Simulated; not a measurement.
# SrCl2 (111) on Al(111): work function and capacitance, part 3 of 5

Wanted: Δφ, ε and EOT of SrCl2 (111) on Al(111).

Plane-wave DFT, PBE-D3(BJ), built-in PAW.

So far, work function, upper face (eV): step 2 (the bare metal) 4.03; step 3 (15 atoms, units 1) 4.06.

### 5. Single point, 15 atoms, units 1, field -0.1 V/Å

The input, input.yaml:

```yaml
crystal:
  lattice:
    - [4.9356053307, 2.9e-09, 0.0]
    - [-2.4678026678, 4.274359598, 0.0]
    - [0.0, 0.0, 28.9309277507]
  atoms:
    - { symbol: Al, position: [-3.3e-09, -3.3e-09, 0.3110857722] }
    - { symbol: Al, position: [0.3333333333, 0.66666667, 0.3110857722] }
    - { symbol: Al, position: [0.66666667, 0.3333333333, 0.3110857722] }
    - { symbol: Al, position: [0.0, 0.3333333333, 0.3922304832] }
    - { symbol: Al, position: [0.3333333333, 0.0, 0.3922304832] }
    - { symbol: Al, position: [0.6666666667, 0.6666666667, 0.3922304832] }
    - { symbol: Al, position: [0.0, 0.6666666667, 0.4702691587] }
    - { symbol: Al, position: [0.3333333333, 0.3333333333, 0.4701941889] }
    - { symbol: Al, position: [0.6666666667, 0.0, 0.4700777804] }
    - { symbol: Al, position: [-0.0014404517, -0.0017524381, 0.5498264986] }
    - { symbol: Al, position: [0.333021347, 0.6681071184, 0.5498264986] }
    - { symbol: Al, position: [0.6684191048, 0.3336453197, 0.5498264986] }
    - { symbol: Cl, position: [0.3333333333, 0.3333333333, 0.6547146456] }
    - { symbol: Sr, position: [1.0, 0.6666666667, 0.6889689227] }
    - { symbol: Cl, position: [0.6666666667, 0.0, 0.727327985] }
kpoints:
  mp_grid: { grid: [12, 12, 1] }
hamiltonian:
  xc: pbe
  dispersion: d3bj
scf:
  occupations: { method: fermi_dirac, width: 0.1 }
  convergence: { dr2_threshold: 1.0e-10 }
efield:
  axis: 3
  dipole_correction: true
  ramp_position: 0.97
  ramp_width: 0.06
  amplitude: -0.1
output:
  write_potential: true
  write_density: true
  volumetric_format: npy
```

Started as:

```sh
$ dft run input.yaml --threads 4 --pin off --max-ram 12288MiB --backend cpu --events-out ev --progress --plain --runs-dir out
```

Numbers of over 12 decimals in the logs are rounded to 6 here.

What it wrote:

```text
[...]
Crystal: 15 atoms, lattice volume = 610.343 Å³
Basis set: ecut = 420 eV, 11959 PW (Γ)
Bands: 45, of which v1, the nominal top of the filled ones, is band 30 counted from 1 (29 counted from 0)
Symmetry: 3 space group operations
[...]
k-points: 26 of 144 (time reversal used)
[...]
SCF iter   1: F=—  HF=-12164.322639 eV  |F-HF|=—  |Δ(HF+E_count)|=         —  Δρ=1.99e-2  dr2=1.68e1  ethr=3.10e-3  p=-0.170 e·Å  D=-5.03e-2 V/Å  ΔV_dip=1.46 eV  dr2_dipole=2.98e-3  V_vac-E_F(+/−)=5.95/7.16 eV  ⟨swp⟩=14.3  Hψ=8179  notcnv=0  defer=16
[...]
SCF iter  12: F=-12161.917697 eV  HF=-12161.917697 eV  |F-HF|=4.73e-11  |Δ(HF+E_count)|=   1.34e-9  Δρ=1.01e-7  dr2=6.29e-11  ethr=1.00e-12  p=-0.163 e·Å  D=-4.84e-2 V/Å  ΔV_dip=1.40 eV  dr2_dipole=1.08e-12  V_vac-E_F(+/−)=3.31/4.57 eV  ⟨swp⟩=23.3  Hψ=8292  notcnv=0
SCF 1 converged in 12 iterations: F = -12161.917697 eV  dr2 = 6.29e-11
[...]
SCF converged after 12 iterations
Free energy (F): -12161.917697 eV
[...]
Internal energy: -12161.723643 eV  (E = F + TS)
E sigma→0 (E₀):  -12161.820670 eV
Entropy (-TS):   -0.194053 eV (-12.937 meV/atom)
Fermi energy:    1.372642 eV
Dipole field:    D = -0.048350 V/Å  (p = -0.163082 e·Å, saw-weighted, corrected)
Work function:   not extracted (applied field tilts the vacuum); planar V_es + V_field profile in the machine report
[...]
--- Band table (eV; the first three rows and the last of 26) ---
  k-point 0: bands = [... 26 lower, -0.6860, -0.5647, -0.5647, 0.6973, 0.6992, 0.6992, 0.7121, 1.0215, ... 11 higher]
  k-point 1: bands = [... 26 lower, -0.4093, -0.0116, 0.0195, 0.2388, 0.6426, 0.7432, 1.0629, 1.2639, ... 11 higher]
  k-point 2: bands = [... 26 lower, -0.2739, 0.2233, 0.4964, 0.8667, 0.9234, 1.2186, 1.4086, 1.6608, ... 11 higher]
  k-point 25: bands = [... 26 lower, 0.5256, 0.9433, 0.9618, 1.0205, 1.9928, 2.0009, 2.0202, 3.2119, ... 11 higher]
```

Run time: 38 s. Hardware: 4 threads of Arm Neoverse V1, shared host; peak memory 1.4 GiB.

Numbers from this step:

* energy at zero smearing: -12161.8207 eV
* dipole along the normal: -0.1631 e·Å

The dipole is -0.163 e·Å.

### 6. Response with the atoms held, 15 atoms, units 1

This step: plane-wave DFT, PBE-D3(BJ), built-in PAW; a film on a metal in a field, atoms held.

The two fields give this film's response with the atoms held: the electronic part.

This step gave:

```
equivalent conductor thickness p/(ε₀AE) : 13.29 Å
distance between the outer atoms        : 12.04 Å
vacuum-equivalent thickness             : 0.5018 Å
film thickness                          : 5.135 Å
```

Local field over the applied field, running mean. From the potentials at -0.1 and 0.1 V/Å; running mean over 2.348 and then 4.03 Å. Table of local field over applied field by z:

| z (Å) | local field over applied field |
| --- | --- |
| 5 | 0.930 |
| 6 | 0.786 |
| 7 | 0.566 |
| 8 | 0.329 |
| 9 | 0.134 |
| 10 | 0.0267 |
| 11 | -4.9e-4 |
| 12 | -1.8e-4 |
| 13 | -5.7e-4 |
| 14 | 1.7e-4 |
| 15 | 0.0215 |
| 16 | 0.0800 |
| 17 | 0.157 |
| 18 | 0.229 |
| 19 | 0.289 |
| 20 | 0.359 |
| 21 | 0.474 |
| 22 | 0.637 |
| 23 | 0.804 |
| 24 | 0.927 |

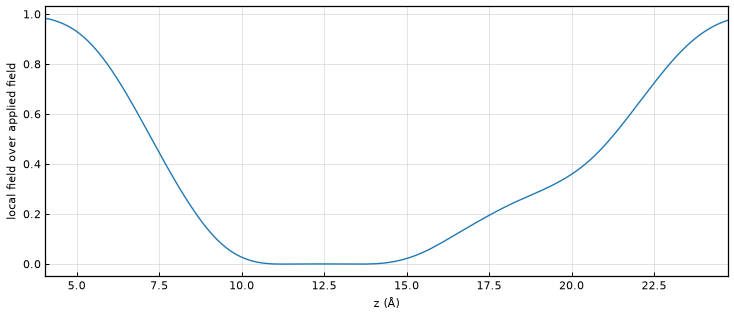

Local field over applied field against z.

The induced electron density oscillates, so the rows of the table below give means over windows of 2 Å about each position, cut where the curve ends. Its maxima inside the range that stand out by 2 % of the span (Å: e/Å³ per V/Å): 7.7: 0.00367, 9.8: 4.3e-4, 11.7: 2.1e-4, 13.7: 2.0e-4, 15.8: 5.6e-4, 18.2: 3.4e-4, 19.2: 5.9e-4, 20.1: 1.0e-4. Its minima: 9.0: -8.8e-4, 10.8: -2.9e-4, 12.7: -1.7e-4, 14.8: -2.8e-4, 16.9: -0.00213, 18.5: 1.7e-4, 19.8: -1.9e-4, 22.0: -0.00255.

Electrons, planar mean, per unit field. Table of induced electron density by z; means over each step:

| z (Å) | induced electron density (e/Å³ per V/Å) |
| --- | --- |
| 6 | 7.6e-4 |
| 8 | 0.00201 |
| 10 | -5.0e-5 |
| 12 | -3.6e-6 |
| 14 | -2.4e-5 |
| 16 | -3.8e-4 |
| 18 | -4.2e-4 |
| 20 | -8.4e-5 |
| 22 | -0.00167 |
| 24 | -1.9e-4 |

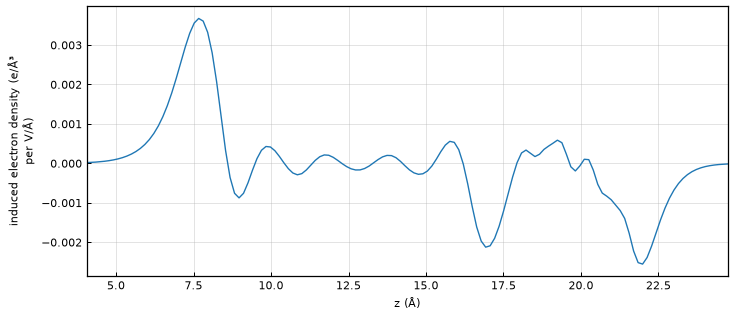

Induced electron density, plotted against z.

By hand: between -0.1 and 0.1 V/Å the dipole changes by 0.3099 e·Å, a slope of 1.549 e·Å²/V. A perfect conductor of thickness t has p = ε₀AEt, so t = 180.95 × 1.549 / 21.097 = 13.29 Å (e/ε₀ = 180.95 V·Å, A in Å²).

From the metal's top layer to the film's top atom it is 5.1 Å, gap included. Seen from far outside, the potential is that of a bare conductor whose surface lies 0.50 Å under the top atom: the vacuum-equivalent thickness, 0.50 Å.

### 7. Film on the metal, relaxed, 18 atoms, units 2

This step: plane-wave DFT, PBE-D3(BJ), built-in PAW.

System of this step: 2 units of SrCl2 (111) on Al(111). The cell holds 18 atoms: 12 Al, 4 Cl and 2 Sr. Cell: a = 4.936 Å, b = 4.936 Å, c = 32.961 Å, α = 90.0°, β = 90.0°, γ = 120.0°. Regions: metal, 12 atoms (12 Al); film, 6 atoms (4 Cl and 2 Sr). Vacuum lies along c.

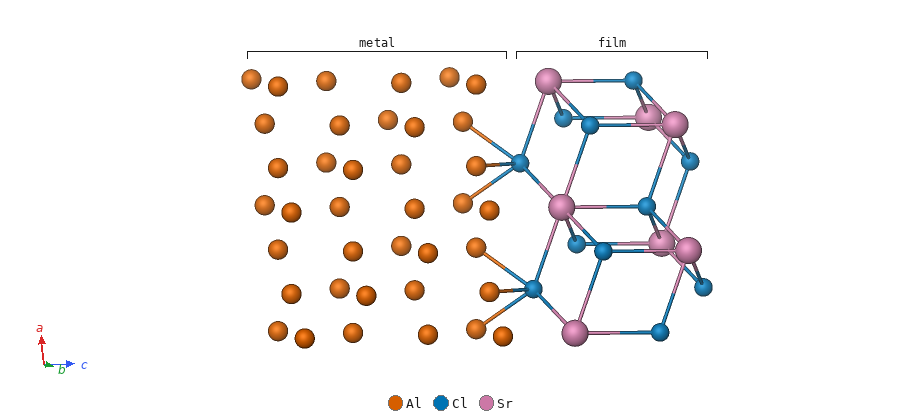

The cell of this step (aluminium orange, chlorine blue, strontium pink). Bonds to atoms that aren't drawn are left out. 2×1×1 cells are drawn. Some periodic images of atoms are drawn too.

The next thickness, treated alike, to see whether the work function has settled and what the added layers screen.

The input, input.yaml:

```yaml
crystal:
  lattice:
    - [4.93560533, 0.0, 0.0]
    - [-2.46780267, 4.2743596, 0.0]
    - [0.0, 0.0, 32.9608326296]
  atoms:
    - { symbol: Al, position: [0.0, 0.0, 0.2730513547] }
    - { symbol: Al, position: [0.33333333, 0.66666667, 0.2730513547] }
    - { symbol: Al, position: [0.66666667, 0.33333333, 0.2730513547] }
    - { symbol: Al, position: [0.0, 0.33333333, 0.3442750339] }
    - { symbol: Al, position: [0.33333333, 0.0, 0.3442750339] }
    - { symbol: Al, position: [0.66666667, 0.66666667, 0.3442750339] }
    - { symbol: Al, position: [0.0, 0.66666667, 0.4154987131] }
    - { symbol: Al, position: [0.33333333, 0.33333333, 0.4154987131] }
    - { symbol: Al, position: [0.66666667, 0.0, 0.4154987131] }
    - { symbol: Al, position: [0.0, 0.0, 0.4867223923] }
    - { symbol: Al, position: [0.33333333, 0.66666667, 0.4867223923] }
    - { symbol: Al, position: [0.66666667, 0.33333333, 0.4867223923] }
    - { symbol: Cl, position: [0.3333333333, 0.3333333333, 0.543553481] }
    - { symbol: Sr, position: [0.9999999933, 0.6666666733, 0.5741193417] }
    - { symbol: Cl, position: [0.6666666633, 3.3e-09, 0.6046852024] }
    - { symbol: Cl, position: [0.9999999933, 0.6666666733, 0.6658169239] }
    - { symbol: Sr, position: [0.6666666633, 3.3e-09, 0.6963827846] }
    - { symbol: Cl, position: [0.3333333333, 0.3333333333, 0.7269486453] }
kpoints:
  mp_grid: { grid: [12, 12, 1] }
hamiltonian:
  xc: pbe
  dispersion: d3bj
scf:
  occupations: { method: fermi_dirac, width: 0.1 }
  convergence: { dr2_threshold: 1.0e-09 }
efield:
  axis: 3
  dipole_correction: true
  ramp_position: 0.97
  ramp_width: 0.06
relax:
  f_tol: 0.01
  max_steps: 90
  constraints: [{ sites: [0, 1, 2, 3, 4, 5] }]
output:
  dos: { projected: true, e_range: [-8, 6] }
  bader: true
  write_potential: true
  write_density: true
  volumetric_format: npy
  elf: true
```

What it wrote:

```text
[...]
Crystal: 18 atoms, lattice volume = 695.360 Å³
Basis set: ecut = 420 eV, 13557 PW (Γ), exchange–correlation on 72×72×450 points (8 copies of the dense FFT grid, shifted against one another)
Bands: 60, of which v1, the nominal top of the filled ones, is band 42 counted from 1 (41 counted from 0)
Symmetry: 3 space group operations
[...]
k-points: 26 of 144 (time reversal used)
[...]
SCF iter   1: F=—  HF=-17872.085544 eV  |F-HF|=—  |Δ(HF+E_count)|=         —  Δρ=1.69e-3  dr2=4.27e-1  ethr=1.77e-3  p=-0.015 e·Å  D=-3.98e-3 V/Å  ΔV_dip=0.13 eV  dr2_dipole=9.47e-2  V_vac-E_F(+/−)=4.12/3.98 eV  ⟨swp⟩=16.0  Hψ=11678  notcnv=0  defer=30
[...]
SCF iter  11: F=-17872.056661 eV  HF=-17872.056661 eV  |F-HF|=7.79e-10  |Δ(HF+E_count)|=   5.04e-9  Δρ=1.38e-7  dr2=3.90e-10  ethr=1.19e-12  p=0.108 e·Å  D=2.81e-2 V/Å  ΔV_dip=-0.93 eV  dr2_dipole=2.90e-12  V_vac-E_F(+/−)=3.12/4.05 eV  ⟨swp⟩=17.5  Hψ=11848  notcnv=0
SCF 1 converged in 11 iterations: F = -17872.056661 eV  dr2 = 3.90e-10
[...]
relax step   1: F+E_penalty+E_count = -17872.05666056 eV  Δ(F+E_penalty+E_count) = +0.000e0 eV  max|allowed force component| = 2.661e0 eV/Å  Δτ_max = 0.0000 Å  (11 SCF iters, accepted)
[...]
SCF iter  11: F=-17872.693497 eV  HF=-17872.693497 eV  |F-HF|=2.20e-9  |Δ(HF+E_count)|=   1.12e-8  Δρ=2.73e-7  dr2=6.34e-10  ethr=1.19e-12  p=0.099 e·Å  D=2.58e-2 V/Å  ΔV_dip=-0.85 eV  dr2_dipole=1.80e-11  V_vac-E_F(+/−)=3.15/4.00 eV  ⟨swp⟩=15.5  Hψ=13468  notcnv=0
SCF 2 converged in 11 iterations: F = -17872.693497 eV  dr2 = 6.34e-10
relax step   2: F+E_penalty+E_count = -17872.69349731 eV  Δ(F+E_penalty+E_count) = -6.368e-1 eV  max|allowed force component| = 1.847e0 eV/Å  Δτ_max = 0.1932 Å  (11 SCF iters, accepted)
[...]
SCF iter  11: F=-17873.039462 eV  HF=-17873.039462 eV  |F-HF|=9.75e-10  |Δ(HF+E_count)|=   8.30e-9  Δρ=1.59e-7  dr2=3.60e-10  ethr=1.00e-12  p=0.016 e·Å  D=4.19e-3 V/Å  ΔV_dip=-0.14 eV  dr2_dipole=1.61e-11  V_vac-E_F(+/−)=3.83/3.97 eV  ⟨swp⟩=16.3  Hψ=11301  notcnv=0
SCF 3 converged in 11 iterations: F = -17873.039462 eV  dr2 = 3.60e-10
relax step   3: F+E_penalty+E_count = -17873.03946188 eV  Δ(F+E_penalty+E_count) = -3.460e-1 eV  max|allowed force component| = 7.840e-1 eV/Å  Δτ_max = 0.1998 Å  (11 SCF iters, accepted)
[... from here on, the SCF cycles and remarks between the steps are left out ...]
relax step   4: F+E_penalty+E_count = -17873.16735715 eV  Δ(F+E_penalty+E_count) = -1.279e-1 eV  max|allowed force component| = 1.854e-1 eV/Å  Δτ_max = 0.1946 Å  (11 SCF iters, accepted)
relax step   5: F+E_penalty+E_count = -17873.24359562 eV  Δ(F+E_penalty+E_count) = -7.624e-2 eV  max|allowed force component| = 1.118e-1 eV/Å  Δτ_max = 0.2000 Å  (11 SCF iters, accepted)
relax step   6: F+E_penalty+E_count = -17873.28840924 eV  Δ(F+E_penalty+E_count) = -4.481e-2 eV  max|allowed force component| = 7.141e-2 eV/Å  Δτ_max = 0.2000 Å  (11 SCF iters, accepted)
relax step   7: F+E_penalty+E_count = -17873.31236510 eV  Δ(F+E_penalty+E_count) = -2.396e-2 eV  max|allowed force component| = 2.886e-2 eV/Å  Δτ_max = 0.1927 Å  (11 SCF iters, accepted)
relax step   8: F+E_penalty+E_count = -17873.32190031 eV  Δ(F+E_penalty+E_count) = -9.535e-3 eV  max|allowed force component| = 2.085e-2 eV/Å  Δτ_max = 0.1993 Å  (11 SCF iters, accepted)
relax step   9: F+E_penalty+E_count = -17873.32244293 eV  Δ(F+E_penalty+E_count) = -5.426e-4 eV  max|allowed force component| = 1.010e-2 eV/Å  Δτ_max = 0.0433 Å  (10 SCF iters, accepted)
relax step  10: F+E_penalty+E_count = -17873.32238098 eV  Δ(F+E_penalty+E_count) = +6.195e-5 eV  max|allowed force component| = 1.701e-2 eV/Å  Δτ_max = 0.0153 Å  (9 SCF iters, rejected (line search))
SCF iter   1: F=—  HF=-17873.322507 eV  |F-HF|=—  |Δ(HF+E_count)|=         —  Δρ=1.07e-4  dr2=2.84e-4  ethr=3.38e-6  p=-0.006 e·Å  D=-1.67e-3 V/Å  ΔV_dip=0.06 eV  dr2_dipole=2.14e-6  V_vac-E_F(+/−)=4.04/3.99 eV  ⟨swp⟩=2.8  Hψ=3324  notcnv=0  defer=63
[...]
SCF iter   8: F=-17873.322489 eV  HF=-17873.322489 eV  |F-HF|=1.48e-9  |Δ(HF+E_count)|=   2.02e-9  Δρ=2.23e-7  dr2=6.08e-10  ethr=1.19e-12  p=-0.006 e·Å  D=-1.59e-3 V/Å  ΔV_dip=0.05 eV  dr2_dipole=6.90e-11  V_vac-E_F(+/−)=4.04/3.99 eV  ⟨swp⟩=13.3  Hψ=11320  notcnv=0
SCF 11 converged in 8 iterations: F = -17873.322489 eV  dr2 = 6.08e-10
relax step  11: F+E_penalty+E_count = -17873.32248934 eV  Δ(F+E_penalty+E_count) = -4.641e-5 eV  max|allowed force component| = 5.406e-4 eV/Å  Δτ_max = 0.0056 Å  (8 SCF iters, accepted)
[...]
SCF converged after 8 iterations
Free energy (F): -17873.322489 eV
[...]
Internal energy: -17873.128604 eV  (E = F + TS)
E sigma→0 (E₀):  -17873.225547 eV
Entropy (-TS):   -0.193886 eV (-10.771 meV/atom)
Fermi energy:    1.937334 eV
Dipole field:    D = -0.001600 V/Å  (p = -0.006149 e·Å, saw-weighted, corrected)
Work function:   Φ+ = 4.0420 eV   Φ− = 3.9892 eV
[...]
--- Forces (eV/Å), atoms counted from 1 ---
  atom   1  Al    -0.00651187    -0.00937497     0.12247690
  atom   2  Al    -0.00486303     0.01032693     0.12247690
  atom   3  Al     0.01137490    -0.00095196     0.12247690
  atom   4  Al     0.01362257    -0.00252988    -0.12281033
  atom   5  Al    -0.00462035     0.01306244    -0.12281033
  atom   6  Al    -0.00900223    -0.01053255    -0.12281033
  atom   7  Al     0.00000000     0.00000000    -0.00021967
  atom   8  Al     0.00000000     0.00000000     0.00003271
  atom   9  Al     0.00000000     0.00000000    -0.00020684
  atom  10  Al    -0.00002027     0.00001926    -0.00009632
  atom  11  Al     0.00002681     0.00000793    -0.00009632
  atom  12  Al    -0.00000654    -0.00002719    -0.00009632
  atom  13  Cl    -0.00000000    -0.00000000     0.00054063
  atom  14  Sr     0.00000000     0.00000000     0.00021054
  atom  15  Cl     0.00000000     0.00000000     0.00037502
  atom  16  Cl    -0.00000000     0.00000000     0.00003241
  atom  17  Sr    -0.00000000     0.00000000     0.00039989
  atom  18  Cl     0.00000000     0.00000000     0.00012034
  max |Σ_I F_I| component: 4.24e-6 eV/Å
--- Band table (eV; the first three rows and the last of 26) ---
  k-point 0: bands = [... 38 lower, -0.1236, -0.0016, -0.0016, 1.2610, 1.2629, 1.2629, 1.2753, 1.5982, ... 14 higher]
  k-point 1: bands = [... 38 lower, 0.1528, 0.5517, 0.5826, 0.8020, 1.2060, 1.3064, 1.6384, 1.8272, ... 14 higher]
  k-point 2: bands = [... 38 lower, 0.2881, 0.7865, 1.0599, 1.4298, 1.4857, 1.7898, 1.9720, 2.2243, ... 14 higher]
  k-point 25: bands = [... 38 lower, 1.0891, 1.5074, 1.5232, 1.5828, 2.5569, 2.5632, 2.5829, 3.8354, ... 14 higher]
--- Relaxed structure (11 steps of the walk, 10 accepted, 0 SCFs on fresh bases) ---
  F+E_penalty+E_count = -17873.32248934 eV   max|allowed force component| = 5.406e-4 eV/Å
  atoms:
    - { symbol: Al, position: [-3.3333333130750962e-9, -3.3333333540273368e-9, 0.273051] }
    - { symbol: Al, position: [0.333333, 0.666667, 0.273051] }
    - { symbol: Al, position: [0.666667, 0.333333, 0.273051] }
    - { symbol: Al, position: [8.326672684688674e-17, 0.333333, 0.344275] }
    - { symbol: Al, position: [0.333333, -3.944806350087066e-18, 0.344275] }
    - { symbol: Al, position: [0.666667, 0.666667, 0.344275] }
    - { symbol: Al, position: [1.1102230246251565e-16, 0.666667, 0.412734] }
    - { symbol: Al, position: [0.333333, 0.333333, 0.412687] }
    - { symbol: Al, position: [0.666667, 3.3062627666221383e-17, 0.412584] }
    - { symbol: Al, position: [-0.00149035, -0.00172638, 0.482538] }
    - { symbol: Al, position: [0.333097, 0.668157, 0.482538] }
    - { symbol: Al, position: [0.668393, 0.333569, 0.482538] }
    - { symbol: Cl, position: [0.333333, 0.333333, 0.574494837054] }
    - { symbol: Sr, position: [1.0, 0.666667, 0.604202] }
    - { symbol: Cl, position: [0.666667, -3.7943885342876097e-17, 0.634442] }
    - { symbol: Cl, position: [1.0, 0.666667, 0.694481] }
    - { symbol: Sr, position: [0.666667, -3.7943885342876097e-17, 0.724751] }
    - { symbol: Cl, position: [0.333333, 0.333333, 0.758320] }
--- Bader charges: 18 sites ---
  site symbol  charge [e]  shift [e]
     0     Al      0.0267     0.0000
     1     Al      0.0267     0.0000
     2     Al      0.0267     0.0000
     3     Al     -0.0329     0.0000
     4     Al     -0.0329     0.0000
     5     Al     -0.0329     0.0000
     6     Al     -0.0329     0.0000
     7     Al      0.0022     0.0000
     8     Al     -0.0282     0.0000
     9     Al      0.0355     0.0000
    10     Al      0.0355     0.0000
    11     Al      0.0355     0.0000
    12     Cl     -0.8354     0.0000
    13     Sr      1.6125     0.0000
    14     Cl     -0.8063     0.0000
    15     Cl     -0.8081     0.0000
    16     Sr      1.6318     0.0000
    17     Cl     -0.8237     0.0000
  estimated error of the sums over rays = 2.6e-4 e
```

It took 7 min on 4 threads; peak memory 1.9 GiB; 28 min of CPU time.

[end of part 3 of 5]

[Logs are printed without paths, hosts, clocks, repeated set-up lines and the standing remarks that a program may print on its own settings, such as how far it seeks lower states.]

[Hosts, paths, dates, database ids (printed as entryN), source tags and the programs' standing remarks are cut or masked in the printed files.]

[Maps of the electrostatic potential energy from the program leave out the sawtooth potential of an applied field or a dipole correction, so their vacuum need not be flat; planar profiles and work functions include it.]
